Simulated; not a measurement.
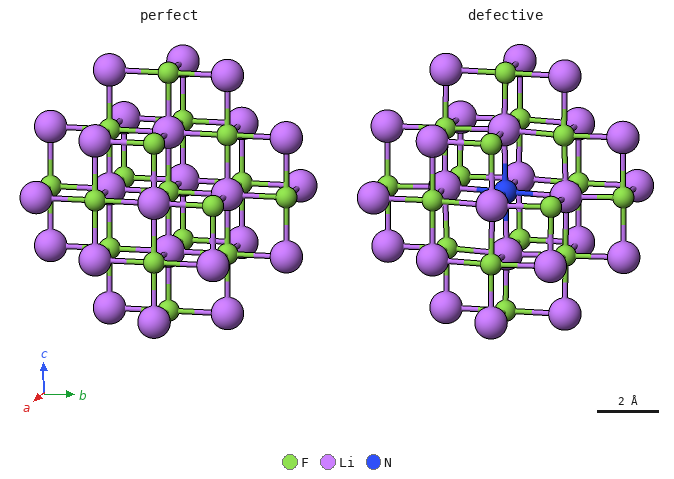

Left: perfect LiF. Right: the same region with one point defect, after relaxing the atoms in a supercell of 64 sites. A ball-and-stick model of the atoms within 4.6 Å of one point, in a slice 5.0 Å thick across the line of sight, seen slightly off an axis.

Method: DFT, PBEsol, PAW, plane waves. (plane-wave cutoff 420 eV; k-point mesh 1 × 1 × 1; mesh shifted by (0.25, 0.25, 0.25); collinear spin) Fermi-Dirac smearing of 0.01 eV. The axes drawn are those of the host's conventional cell.

### What kind of defect was made?

A fluorine atom is replaced by nitrogen.

The charge state of the cell is 0.

### How does the lattice respond?

In the host the F atom has 6 Li at 2.00 Å; the N atom ends with 6 Li at 2.07 to 2.08 Å. Of the host's atoms, a lithium atom moves furthest from its site, by 0.11 Å. The cell's net moment is 2.00 μB.

Limits of the set-up: the periodic images lie only 8.0 Å apart, so the values are limited by the cell's size.

Time and hardware: the PBEsol relaxation behind this (64 atoms in its input) took 62 s on 7 threads of Arm Neoverse V2. The command was `dft run in.yaml --threads 7 --pin off --max-ram 13300MiB --runs-dir r --events-out ev --progress --plain`. The machine was shared, so the time is rough. The program was a development build.
